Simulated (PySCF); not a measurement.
**C3H10BN: core binding energies at several levels of theory**

How much do the core binding energies of C3H10BN (`BNCCC`) depend on the level of theory, and what does each level cost?

The runs use PySCF 2.14.0, with density-fitted response routines of our own; the level of theory stands in each step. All values are computed, except where a source is named. Atoms count from 0, in the outputs and in this text.

## (1) The molecule as given

15 atoms, charge 0, multiplicity 1; geometry from: GFN2-xTB. The atoms were then displaced at random by about 0.01 Å, so the start is not that level's minimum.

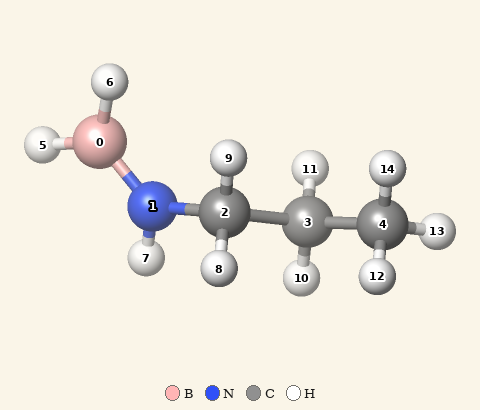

The starting geometry (boron pink, nitrogen blue, carbon grey, hydrogen white), atoms numbered.

## (2) Optimising the geometry at PBE0-D3(BJ)/def2-SVP

Job settings and geometry (Å):

```
{"job": {"xc": "PBE0", "basis": "def2-SVP", "d3": "d3bj", "grid": 1, "shake": 0.01, "kind": "geom"}, "charge": 0, "multiplicity": 1}
B     -2.629330    -0.096440    -0.293060
N     -1.479090    -0.310480     0.375290
C     -0.243140     0.405200     0.242280
C      0.931420    -0.492550    -0.278600
C      2.197640     0.267210    -0.467480
H     -3.573830    -0.760010    -0.087770
H     -2.692540     0.814910    -1.060450
H     -1.384940    -1.064350     1.029990
H      0.071010     0.822860     1.245710
H     -0.378080     1.238820    -0.427070
H      1.046010    -1.322650     0.434110
H      0.590350    -0.921670    -1.222940
H      2.495530     0.716070     0.478030
H      2.968230    -0.383620    -0.811730
H      2.065420     1.069330    -1.174830
```

The run is started by

```sh
$ OMP_NUM_THREADS=1 python probes_run.py task.json out
```

The driver reads the jobs from task.json and runs them one after another.

Log:

```text
step   0  E = -199.57855064  max force = 0.034239
step   1  E = -199.58472585  max force = 0.007218
step   2  E = -199.58503692  max force = 0.001431
step   3  E = -199.58512700  max force = 0.001744
step   4  E = -199.58520523  max force = 0.002601
step   5  E = -199.58528051  max force = 0.001560
step   6  E = -199.58530251  max force = 0.001847
step   7  E = -199.58532715  max force = 0.000584
step   8  E = -199.58533034  max force = 0.000287
optimisation converged
```

Run time: 40 s. Hardware: 1 thread of Arm Neoverse V1, shared host; peak memory 0.49 GiB.

Step by step:

| step | energy from step 0 (eV) | largest force component (eV/Å) |
| --- | --- | --- |
| 0 | 0.0000 | 1.7606 |
| 1 | -0.1680 | 0.3712 |
| 2 | -0.1765 | 0.0736 |
| 3 | -0.1790 | 0.0897 |
| 4 | -0.1811 | 0.1337 |
| 5 | -0.1831 | 0.0802 |
| 6 | -0.1837 | 0.0950 |
| 7 | -0.1844 | 0.0300 |
| 8 | -0.1845 | 0.0148 |

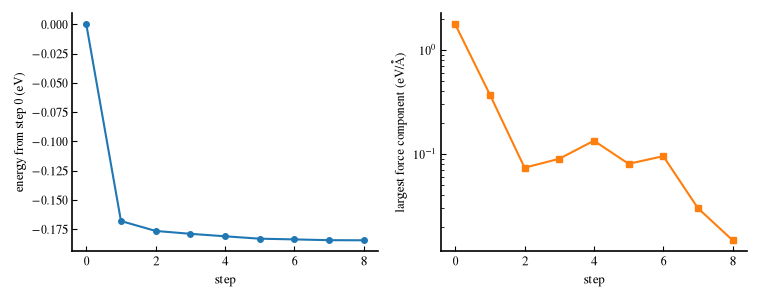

Energy and largest force along the relaxation.

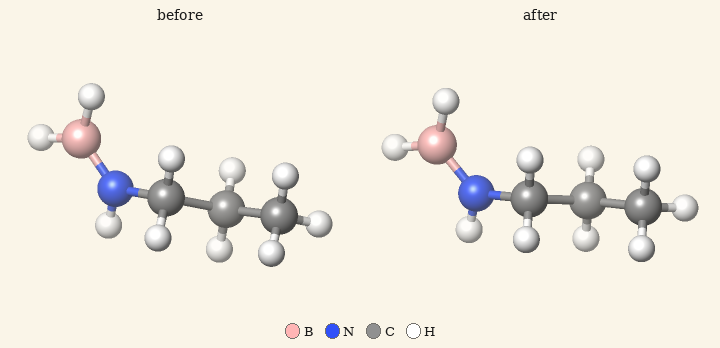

The geometry before (left) and after (right).

Close pairs (by a distance rule), those that changed most:

```
  bond  before (Å)  after (Å)  change (Å)
 C2–C3       1.567      1.524      -0.044
 B0–N1       1.347      1.388      +0.040
 B0–H5       1.172      1.210      +0.038
C4–H13       1.066      1.100      +0.034
 C3–C4       1.489      1.519      +0.031
 C2–H8       1.131      1.106      -0.025
C4–H14       1.078      1.102      +0.024
 C2–H9       1.078      1.101      +0.024
```

The final coordinates are the input of the step that follows.

| at the end point | value |
| --- | --- |
| point group (found at 0.08 Å tolerance) | C1 |
| rotational constants (GHz, main isotopes) | 17.526, 2.156, 2.140 |
| dipole moment (D) | 2.28 |

## (3) Core holes by ΔSCF: SCAN, X2C

Job settings and geometry (Å):

```
{"job": {"kind": "xps"}, "charge": 0, "multiplicity": 1}
B     -2.656574    -0.053342    -0.066082
N     -1.423318    -0.314740     0.514138
C     -0.177618     0.378728     0.280612
C      0.870890    -0.480810    -0.414996
C      2.180165     0.256383    -0.640403
H     -3.601161    -0.750481     0.226634
H     -2.754279     0.866574    -0.847972
H     -1.341582    -1.090631     1.163382
H      0.234488     0.750754     1.237409
H     -0.397755     1.267163    -0.331703
H      1.050922    -1.388885     0.188298
H      0.455147    -0.831793    -1.374539
H      2.623414     0.589898     0.311776
H      2.920469    -0.381751    -1.145039
H      2.032629     1.151448    -1.265833
```

Level: delta-SCF UKS SCAN, pcX-2 on the ionised atom, pcseg-1 elsewhere, spin-free X2C.

Log:

```text
ground state, core basis on atom 0 (B), 151 functions
  cycle   1  E = -199.84626579  |g| = 4.76e-01
  cycle   2  E = -199.81536569  |g| = 5.91e-01
  cycle   3  E = -199.90921971  |g| = 9.20e-02
  cycle   4  E = -199.91114103  |g| = 4.03e-02
  cycle   5  E = -199.91151187  |g| = 9.70e-03
  cycle   6  E = -199.91153287  |g| = 3.18e-03
  cycle   7  E = -199.91153628  |g| = 6.02e-04
  cycle   8  E = -199.91153437  |g| = 2.88e-04
  E(ground) = -199.92396054 Eh
hole in B 1s of atom 0
  cycle   1  E = -192.32883365  |g| = 1.16e+00
  cycle   2  E = -190.40104714  |g| = 1.79e+00
  cycle   3  E = -192.54865728  |g| = 5.57e-01
  cycle   4  E = -192.69205369  |g| = 2.85e-01
  cycle   5  E = -192.71671731  |g| = 2.06e-01
  cycle   6  E = -192.73659823  |g| = 5.38e-02
  cycle   7  E = -192.73854523  |g| = 1.89e-02
  cycle   8  E = -192.73908714  |g| = 1.24e-02
  cycle   9  E = -192.73943639  |g| = 9.69e-03
  cycle  10  E = -192.73971632  |g| = 5.74e-03
  cycle  11  E = -192.73984379  |g| = 3.05e-03
  cycle  12  E = -192.73986355  |g| = 1.55e-03
  cycle  13  E = -192.73986601  |g| = 7.47e-04
  cycle  14  E = -192.73986710  |g| = 2.44e-04
  E(ion) = -192.75217640 Eh   <S^2> = 0.9228   hole on atom = 1.000   binding energy = 195.154 eV
ground state, core basis on atom 1 (N), 151 functions
  cycle   1  E = -199.93105158  |g| = 7.22e-02
  cycle   2  E = -199.93103903  |g| = 1.22e-02
  cycle   3  E = -199.93098497  |g| = 1.88e-02
  cycle   4  E = -199.93107681  |g| = 3.04e-03
  cycle   5  E = -199.93107783  |g| = 4.20e-04
  E(ground) = -199.94022669 Eh
hole in N 1s of atom 1
  cycle   1  E = -184.33754330  |g| = 1.87e+00
  cycle   2  E = -183.67306528  |g| = 2.10e+00
  cycle   3  E = -184.99151234  |g| = 3.87e-01
  cycle   4  E = -185.03544059  |g| = 1.28e-01
  cycle   5  E = -185.04269609  |g| = 4.56e-02
  cycle   6  E = -185.04371155  |g| = 6.63e-03
  cycle   7  E = -185.04373439  |g| = 2.38e-03
  cycle   8  E = -185.04373823  |g| = 9.91e-04
  cycle   9  E = -185.04373946  |g| = 4.77e-04
  E(ion) = -185.05173969 Eh   <S^2> = 0.7664   hole on atom = 1.000   binding energy = 405.136 eV
ground state, core basis on atom 2 (C), 151 functions
  cycle   1  E = -199.91959676  |g| = 5.64e-02
  cycle   2  E = -199.91959630  |g| = 1.13e-02
  cycle   3  E = -199.91958445  |g| = 1.33e-02
  cycle   4  E = -199.91962459  |g| = 7.41e-04
  cycle   5  E = -199.91962588  |g| = 3.31e-04
  E(ground) = -199.93056065 Eh
hole in C 1s of atom 2
  cycle   1  E = -188.64198647  |g| = 1.51e+00
  cycle   2  E = -187.58350139  |g| = 2.07e+00
  cycle   3  E = -189.13436107  |g| = 3.88e-01
  cycle   4  E = -189.17884930  |g| = 2.33e-01
  cycle   5  E = -189.20256571  |g| = 7.26e-02
  cycle   6  E = -189.20456527  |g| = 1.50e-02
  cycle   7  E = -189.20469157  |g| = 5.72e-03
  cycle   8  E = -189.20471444  |g| = 2.62e-03
  cycle   9  E = -189.20472009  |g| = 1.48e-03
  cycle  10  E = -189.20472252  |g| = 4.24e-04
  E(ion) = -189.21485061 Eh   <S^2> = 0.7710   hole on atom = 1.000   binding energy = 291.589 eV
ground state, core basis on atom 3 (C), 151 functions
  cycle   1  E = -199.91879871  |g| = 5.86e-02
  cycle   2  E = -199.91875833  |g| = 2.33e-02
  cycle   3  E = -199.91878611  |g| = 2.07e-02
  cycle   4  E = -199.91888290  |g| = 3.12e-03
  cycle   5  E = -199.91888691  |g| = 5.39e-04
  cycle   6  E = -199.91888559  |g| = 7.44e-05
  E(ground) = -199.93022112 Eh
hole in C 1s of atom 3
  cycle   1  E = -188.67000845  |g| = 1.51e+00
  cycle   2  E = -187.92818823  |g| = 1.88e+00
  cycle   3  E = -189.18773377  |g| = 3.41e-01
  cycle   4  E = -189.22709625  |g| = 1.40e-01
  cycle   5  E = -189.23415824  |g| = 6.01e-02
  cycle   6  E = -189.23559890  |g| = 1.37e-02
  cycle   7  E = -189.23567860  |g| = 6.97e-03
  cycle   8  E = -189.23570704  |g| = 1.79e-03
  cycle   9  E = -189.23570988  |g| = 9.31e-04
  cycle  10  E = -189.23571058  |g| = 3.30e-04
  E(ion) = -189.24624722 Eh   <S^2> = 0.7691   hole on atom = 1.000   binding energy = 290.726 eV
ground state, core basis on atom 4 (C), 151 functions
  cycle   1  E = -199.91776806  |g| = 5.76e-02
  cycle   2  E = -199.91772847  |g| = 2.12e-02
  cycle   3  E = -199.91774603  |g| = 1.94e-02
  cycle   4  E = -199.91783447  |g| = 1.85e-03
  cycle   5  E = -199.91783688  |g| = 2.26e-04
  E(ground) = -199.92912053 Eh
hole in C 1s of atom 4
  cycle   1  E = -188.67623614  |g| = 1.50e+00
  cycle   2  E = -188.08476672  |g| = 1.76e+00
  cycle   3  E = -189.18768771  |g| = 3.30e-01
  cycle   4  E = -189.21613643  |g| = 1.86e-01
  cycle   5  E = -189.23104067  |g| = 5.49e-02
  cycle   6  E = -189.23229734  |g| = 9.97e-03
  cycle   7  E = -189.23234530  |g| = 5.02e-03
  cycle   8  E = -189.23236094  |g| = 1.55e-03
  cycle   9  E = -189.23236259  |g| = 8.44e-04
  cycle  10  E = -189.23236365  |g| = 3.15e-04
  E(ion) = -189.24282841 Eh   <S^2> = 0.7677   hole on atom = 1.000   binding energy = 290.789 eV
```

Run time: 34 s. Hardware: 1 thread of Arm Neoverse V1, shared host; peak memory 0.53 GiB.

Binding energies by hole, beside the orbital energy of the ground state; the difference holds orbital relaxation and, for a density functional, its self-interaction error:

```csv
hole,stands for,environment,ΔSCF (eV),−ε (eV),⟨S²⟩
B1s on B0,B0,"boron bonded to N, 2 H",195.15 (doubtful),179.4,0.923
N1s on N1,N1,"nitrogen bonded to C, B, H",405.14,386.2,0.766
C1s on C2,C2,sp3 CH2 bonded to N,291.59,274.5,0.771
C1s on C3,C3,sp3 CH2,290.73,273.7,0.769
C1s on C4,C4,methyl carbon,290.79,273.5,0.768
```

Doubtful: the ion did not converge, its hole moved, or its ⟨S²⟩ is well above 0.75.

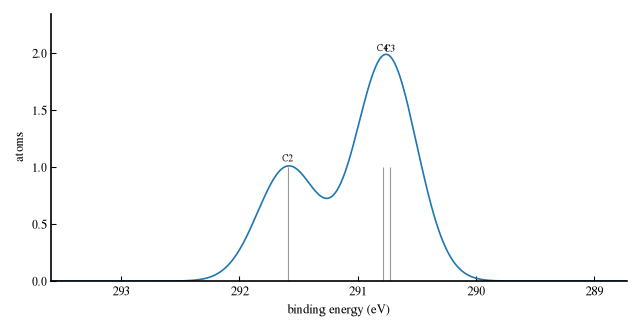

The C1s photoelectron lines, weighted by the number of atoms. Lines are broadened to a width of 0.60 eV (Gaussian).

## (4) Core holes by ΔSCF: B3LYP, X2C

Settings changed since step 3:

```diff
@@ -1,2 +1,2 @@
-{"job": {"kind": "xps"}, "charge": 0, "multiplicity": 1}
+{"job": {"kind": "xps", "xc": "B3LYP"}, "charge": 0, "multiplicity": 1}
 B     -2.656574    -0.053342    -0.066082
```

Method: delta-SCF UKS B3LYP, pcX-2 on the ionised atom, pcseg-1 elsewhere, spin-free X2C.

Log:

```text
ground state, core basis on atom 0 (B), 151 functions
  cycle   1  E = -199.99838223  |g| = 3.85e-01
  cycle   2  E = -199.99074994  |g| = 4.38e-01
  cycle   3  E = -200.03935040  |g| = 6.76e-02
  cycle   4  E = -200.04026901  |g| = 3.07e-02
  cycle   5  E = -200.04047554  |g| = 7.24e-03
  cycle   6  E = -200.04048834  |g| = 1.64e-03
  cycle   7  E = -200.04048941  |g| = 2.19e-04
  E(ground) = -200.04040091 Eh
hole in B 1s of atom 0
  cycle   1  E = -192.44205581  |g| = 1.16e+00
  cycle   2  E = -191.07423602  |g| = 1.71e+00
  cycle   3  E = -192.73581272  |g| = 4.38e-01
  cycle   4  E = -192.83931427  |g| = 1.73e-01
  cycle   5  E = -192.85256957  |g| = 7.69e-02
  cycle   6  E = -192.85465534  |g| = 4.08e-02
  cycle   7  E = -192.85545163  |g| = 1.00e-02
  cycle   8  E = -192.85557015  |g| = 4.47e-03
  cycle   9  E = -192.85563787  |g| = 3.08e-03
  cycle  10  E = -192.85569194  |g| = 1.33e-03
  cycle  11  E = -192.85569827  |g| = 3.40e-04
  E(ion) = -192.85555262 Eh   <S^2> = 0.7906   hole on atom = 1.000   binding energy = 195.510 eV
ground state, core basis on atom 1 (N), 151 functions
  cycle   1  E = -200.05575102  |g| = 5.44e-02
  cycle   2  E = -200.05565110  |g| = 3.03e-02
  cycle   3  E = -200.05569204  |g| = 2.73e-02
  cycle   4  E = -200.05584183  |g| = 2.51e-03
  cycle   5  E = -200.05584434  |g| = 1.58e-04
  E(ground) = -200.05566741 Eh
hole in N 1s of atom 1
  cycle   1  E = -184.47226200  |g| = 1.88e+00
  cycle   2  E = -183.94576660  |g| = 2.04e+00
  cycle   3  E = -185.13963144  |g| = 3.02e-01
  cycle   4  E = -185.16743780  |g| = 8.87e-02
  cycle   5  E = -185.17079719  |g| = 2.86e-02
  cycle   6  E = -185.17118621  |g| = 3.06e-03
  cycle   7  E = -185.17119207  |g| = 1.09e-03
  cycle   8  E = -185.17119311  |g| = 3.77e-04
  E(ion) = -185.17091668 Eh   <S^2> = 0.7589   hole on atom = 1.000   binding energy = 405.035 eV
ground state, core basis on atom 2 (C), 151 functions
  cycle   1  E = -200.04559256  |g| = 4.59e-02
  cycle   2  E = -200.04549040  |g| = 3.17e-02
  cycle   3  E = -200.04562713  |g| = 1.86e-02
  cycle   4  E = -200.04569603  |g| = 4.12e-03
  cycle   5  E = -200.04569962  |g| = 2.61e-04
  E(ground) = -200.04570795 Eh
hole in C 1s of atom 2
  cycle   1  E = -188.77169053  |g| = 1.52e+00
  cycle   2  E = -188.04656847  |g| = 1.89e+00
  cycle   3  E = -189.28945519  |g| = 2.93e-01
  cycle   4  E = -189.32219050  |g| = 1.03e-01
  cycle   5  E = -189.32651189  |g| = 4.38e-02
  cycle   6  E = -189.32728765  |g| = 7.89e-03
  cycle   7  E = -189.32732043  |g| = 2.01e-03
  cycle   8  E = -189.32732311  |g| = 1.05e-03
  cycle   9  E = -189.32732430  |g| = 3.62e-04
  E(ion) = -189.32740554 Eh   <S^2> = 0.7603   hole on atom = 1.000   binding energy = 291.660 eV
ground state, core basis on atom 3 (C), 151 functions
  cycle   1  E = -200.04507554  |g| = 4.26e-02
  cycle   2  E = -200.04505276  |g| = 1.77e-02
  cycle   3  E = -200.04507221  |g| = 1.49e-02
  cycle   4  E = -200.04512334  |g| = 2.20e-03
  cycle   5  E = -200.04512390  |g| = 2.26e-04
  E(ground) = -200.04515908 Eh
hole in C 1s of atom 3
  cycle   1  E = -188.80027808  |g| = 1.52e+00
  cycle   2  E = -188.23213927  |g| = 1.79e+00
  cycle   3  E = -189.32646404  |g| = 2.76e-01
  cycle   4  E = -189.35343388  |g| = 1.02e-01
  cycle   5  E = -189.35739207  |g| = 3.64e-02
  cycle   6  E = -189.35794105  |g| = 6.21e-03
  cycle   7  E = -189.35796244  |g| = 2.25e-03
  cycle   8  E = -189.35796576  |g| = 8.49e-04
  cycle   9  E = -189.35796620  |g| = 3.14e-04
  E(ion) = -189.35804987 Eh   <S^2> = 0.7601   hole on atom = 1.000   binding energy = 290.811 eV
ground state, core basis on atom 4 (C), 151 functions
  cycle   1  E = -200.04439802  |g| = 4.26e-02
  cycle   2  E = -200.04438171  |g| = 1.62e-02
  cycle   3  E = -200.04440226  |g| = 1.31e-02
  cycle   4  E = -200.04444182  |g| = 4.46e-04
  cycle   5  E = -200.04444221  |g| = 1.79e-04
  E(ground) = -200.04455350 Eh
hole in C 1s of atom 4
  cycle   1  E = -188.80572375  |g| = 1.51e+00
  cycle   2  E = -188.37663122  |g| = 1.67e+00
  cycle   3  E = -189.32682170  |g| = 2.59e-01
  cycle   4  E = -189.34894809  |g| = 1.08e-01
  cycle   5  E = -189.35379384  |g| = 3.01e-02
  cycle   6  E = -189.35418970  |g| = 4.38e-03
  cycle   7  E = -189.35420047  |g| = 2.04e-03
  cycle   8  E = -189.35420345  |g| = 8.46e-04
  cycle   9  E = -189.35420422  |g| = 3.08e-04
  E(ion) = -189.35432049 Eh   <S^2> = 0.7597   hole on atom = 1.000   binding energy = 290.896 eV
```

It took 33 s on 1 thread of Arm Neoverse V1, shared host; peak memory 0.61 GiB.

Binding energies by hole, beside the orbital energy of the ground state; the difference holds orbital relaxation and, for a density functional, its self-interaction error:

| hole | stands for | environment | ΔSCF (eV) | −ε (eV) | ⟨S²⟩ |
| --- | --- | --- | --- | --- | --- |
| B1s on B0 | B0 | boron bonded to N, 2 H | 195.51 | 183.0 | 0.791 |
| N1s on N1 | N1 | nitrogen bonded to C, B, H | 405.03 | 389.9 | 0.759 |
| C1s on C2 | C2 | sp3 CH2 bonded to N | 291.66 | 277.9 | 0.760 |
| C1s on C3 | C3 | sp3 CH2 | 290.81 | 277.1 | 0.760 |
| C1s on C4 | C4 | methyl carbon | 290.90 | 276.9 | 0.760 |

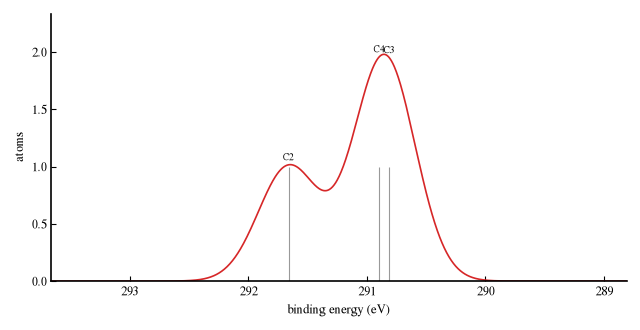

The C1s photoelectron lines, weighted by the number of atoms. Lines are broadened to a width of 0.60 eV (Gaussian).

## (5) Core-electron binding energies: PBE0, X2C

Settings changed since step 4:

```diff
@@ -1,2 +1,2 @@
-{"job": {"kind": "xps", "xc": "B3LYP"}, "charge": 0, "multiplicity": 1}
+{"job": {"kind": "xps", "xc": "PBE0"}, "charge": 0, "multiplicity": 1}
 B     -2.656574    -0.053342    -0.066082
```

Level: delta-SCF UKS PBE0, pcX-2 on the ionised atom, pcseg-1 elsewhere, spin-free X2C.

Log:

```text
ground state, core basis on atom 0 (B), 151 functions
  cycle   1  E = -199.74052066  |g| = 3.31e-01
  cycle   2  E = -199.74406390  |g| = 3.28e-01
  cycle   3  E = -199.77150629  |g| = 4.71e-02
  cycle   4  E = -199.77191208  |g| = 2.50e-02
  cycle   5  E = -199.77205319  |g| = 5.66e-03
  cycle   6  E = -199.77205998  |g| = 1.26e-03
  cycle   7  E = -199.77206098  |g| = 1.58e-04
  E(ground) = -199.77202616 Eh
hole in B 1s of atom 0
  cycle   1  E = -192.19978422  |g| = 1.16e+00
  cycle   2  E = -191.20425765  |g| = 1.57e+00
  cycle   3  E = -192.50844822  |g| = 4.05e-01
  cycle   4  E = -192.59893623  |g| = 1.58e-01
  cycle   5  E = -192.61111003  |g| = 4.95e-02
  cycle   6  E = -192.61214847  |g| = 3.34e-02
  cycle   7  E = -192.61273310  |g| = 8.28e-03
  cycle   8  E = -192.61293850  |g| = 6.27e-03
  cycle   9  E = -192.61314126  |g| = 4.12e-03
  cycle  10  E = -192.61325599  |g| = 1.29e-03
  cycle  11  E = -192.61325972  |g| = 3.43e-04
  E(ion) = -192.61316590 Eh   <S^2> = 0.8278   hole on atom = 1.000   binding energy = 194.803 eV
ground state, core basis on atom 1 (N), 151 functions
  cycle   1  E = -199.78865169  |g| = 7.33e-02
  cycle   2  E = -199.78857930  |g| = 2.61e-02
  cycle   3  E = -199.78852410  |g| = 3.11e-02
  cycle   4  E = -199.78872241  |g| = 1.30e-03
  cycle   5  E = -199.78872395  |g| = 1.12e-04
  E(ground) = -199.78861599 Eh
hole in N 1s of atom 1
  cycle   1  E = -184.21968596  |g| = 1.88e+00
  cycle   2  E = -183.82599372  |g| = 1.92e+00
  cycle   3  E = -184.89181663  |g| = 2.85e-01
  cycle   4  E = -184.91748308  |g| = 7.60e-02
  cycle   5  E = -184.91993106  |g| = 2.41e-02
  cycle   6  E = -184.92020962  |g| = 2.91e-03
  cycle   7  E = -184.92021587  |g| = 1.15e-03
  cycle   8  E = -184.92021715  |g| = 4.02e-04
  E(ion) = -184.92001098 Eh   <S^2> = 0.7611   hole on atom = 1.000   binding energy = 404.595 eV
ground state, core basis on atom 2 (C), 151 functions
  cycle   1  E = -199.77846530  |g| = 6.22e-02
  cycle   2  E = -199.77834658  |g| = 3.50e-02
  cycle   3  E = -199.77846109  |g| = 2.57e-02
  cycle   4  E = -199.77859779  |g| = 3.54e-03
  cycle   5  E = -199.77859989  |g| = 1.90e-04
  E(ground) = -199.77867442 Eh
hole in C 1s of atom 2
  cycle   1  E = -188.52612391  |g| = 1.52e+00
  cycle   2  E = -187.98135156  |g| = 1.75e+00
  cycle   3  E = -189.04601263  |g| = 2.80e-01
  cycle   4  E = -189.07738799  |g| = 7.71e-02
  cycle   5  E = -189.07980473  |g| = 3.37e-02
  cycle   6  E = -189.08027757  |g| = 6.90e-03
  cycle   7  E = -189.08030358  |g| = 2.04e-03
  cycle   8  E = -189.08030788  |g| = 1.05e-03
  cycle   9  E = -189.08030906  |g| = 3.57e-04
  E(ion) = -189.08043908 Eh   <S^2> = 0.7636   hole on atom = 1.000   binding energy = 291.114 eV
ground state, core basis on atom 3 (C), 151 functions
  cycle   1  E = -199.77812116  |g| = 5.88e-02
  cycle   2  E = -199.77810610  |g| = 1.75e-02
  cycle   3  E = -199.77810737  |g| = 1.73e-02
  cycle   4  E = -199.77817571  |g| = 2.37e-03
  cycle   5  E = -199.77817609  |g| = 1.65e-04
  E(ground) = -199.77828064 Eh
hole in C 1s of atom 3
  cycle   1  E = -188.55447920  |g| = 1.52e+00
  cycle   2  E = -188.13140955  |g| = 1.66e+00
  cycle   3  E = -189.08187179  |g| = 2.64e-01
  cycle   4  E = -189.10775439  |g| = 8.37e-02
  cycle   5  E = -189.11040181  |g| = 3.09e-02
  cycle   6  E = -189.11080546  |g| = 5.11e-03
  cycle   7  E = -189.11082149  |g| = 2.24e-03
  cycle   8  E = -189.11082559  |g| = 8.94e-04
  cycle   9  E = -189.11082653  |g| = 3.00e-04
  E(ion) = -189.11096575 Eh   <S^2> = 0.7633   hole on atom = 1.000   binding energy = 290.272 eV
ground state, core basis on atom 4 (C), 151 functions
  cycle   1  E = -199.77681314  |g| = 5.86e-02
  cycle   2  E = -199.77679991  |g| = 1.67e-02
  cycle   3  E = -199.77681050  |g| = 1.52e-02
  cycle   4  E = -199.77686521  |g| = 5.17e-04
  cycle   5  E = -199.77686505  |g| = 1.02e-04
  E(ground) = -199.77702698 Eh
hole in C 1s of atom 4
  cycle   1  E = -188.56016422  |g| = 1.51e+00
  cycle   2  E = -188.26632640  |g| = 1.54e+00
  cycle   3  E = -189.08345539  |g| = 2.44e-01
  cycle   4  E = -189.10442572  |g| = 8.51e-02
  cycle   5  E = -189.10742164  |g| = 2.55e-02
  cycle   6  E = -189.10771164  |g| = 3.97e-03
  cycle   7  E = -189.10772272  |g| = 2.05e-03
  cycle   8  E = -189.10772647  |g| = 8.80e-04
  cycle   9  E = -189.10772696  |g| = 2.71e-04
  E(ion) = -189.10788264 Eh   <S^2> = 0.7628   hole on atom = 1.000   binding energy = 290.322 eV
```

It took 33 s on 1 thread of Arm Neoverse V1, shared host; peak memory 0.68 GiB.

Binding energies by hole, beside the orbital energy of the ground state; the difference holds orbital relaxation and, for a density functional, its self-interaction error:

```
     hole  stands for                 environment  ΔSCF (eV)  −ε (eV)   ⟨S²⟩
B1s on B0          B0      boron bonded to N, 2 H     194.80    184.0  0.828
N1s on N1          N1  nitrogen bonded to C, B, H     404.60    391.8  0.761
C1s on C2          C2         sp3 CH2 bonded to N     291.11    279.2  0.764
C1s on C3          C3                     sp3 CH2     290.27    278.4  0.763
C1s on C4          C4               methyl carbon     290.32    278.2  0.763
```

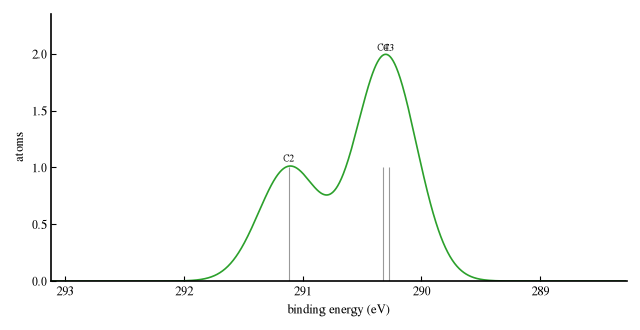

The C1s photoelectron lines, weighted by the number of atoms. Lines are broadened to a width of 0.60 eV (Gaussian).

(Part 1 of 3 ends here.)
